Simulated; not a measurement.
# States layer by layer in MoSi₂N₄ bilayer

The density of states of MoSi₂N₄ bilayer, projected onto the atoms of each layer (LDA, 18 × 18 k-points in the plane). Symbols along the top name the layers, the dashed line is the valence edge. The brightest or darkest 1 % of values share one colour.

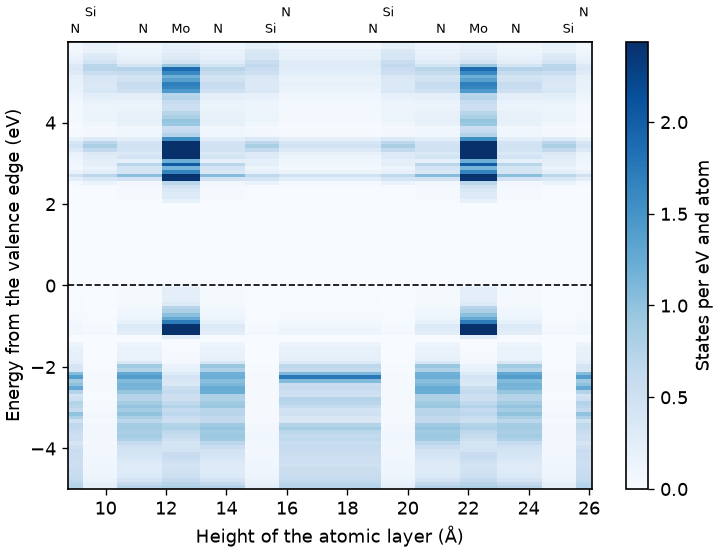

On this mesh of k-points the gap is 1.97 eV, and no layer has states in it. In the top 1 eV of the valence band the Mo layers at 12.5 and 22.3 Å have the most states per atom (0.82 per eV), in the lowest 1 eV of the conduction band the Mo layers at 12.5 and 22.3 Å (1.20). The sheet is a model: the run doesn't tell whether it can be made.

Values given without a source come from calculations.

The run (SCF, bands and DOS, LDA, Si2MoN4, 14 atoms, k-mesh 18×18×1, cutoff 420 eV) took 1.8 min on 4 threads of Arm Neoverse N1, shared host.
